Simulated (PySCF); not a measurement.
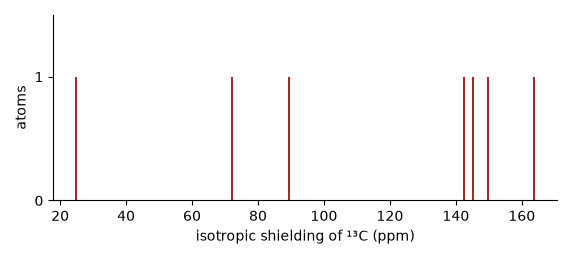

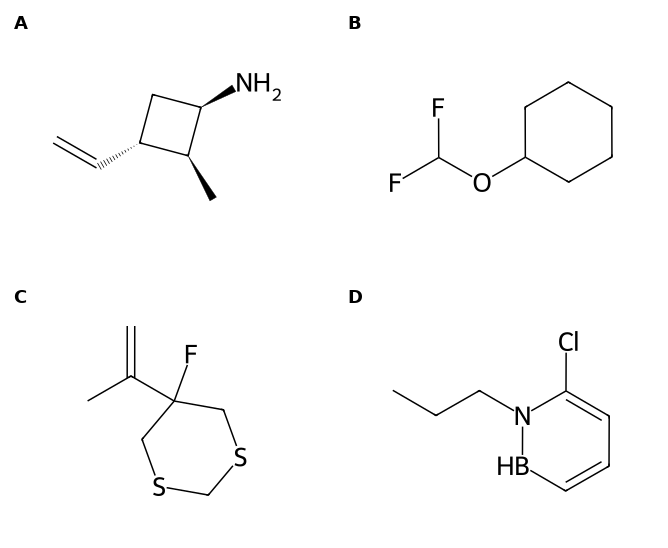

The sticks are computed shieldings of one of the molecules, for one fixed geometry (GFN2-xTB) with near-equal lines merged to their mean. Low shielding means a high chemical shift. Method: GIAO PBE0/pcSseg-1 NMR shielding, non-relativistic, gas phase (PySCF 2.14.0).

> Which molecule gives this pattern?

C, `C=C(C)C1(F)CSCSC1`. Its 7 C atoms give lines at 24.8, 72.1, 89.5, 142.4, 145.3, 149.8, 163.7 ppm.

The geometry is semi-empirical. Around B such bond lengths and angles can be off by a tenth of an ångström or more and by several degrees, and values that hang on the shape move with them.

Cost: 4 timed runs behind this (PBE0/pcSseg-1 NMR shielding; inputs of 21 to 22 atoms) needed 36 to 53 s of wall time each, on one thread (processor not recorded).
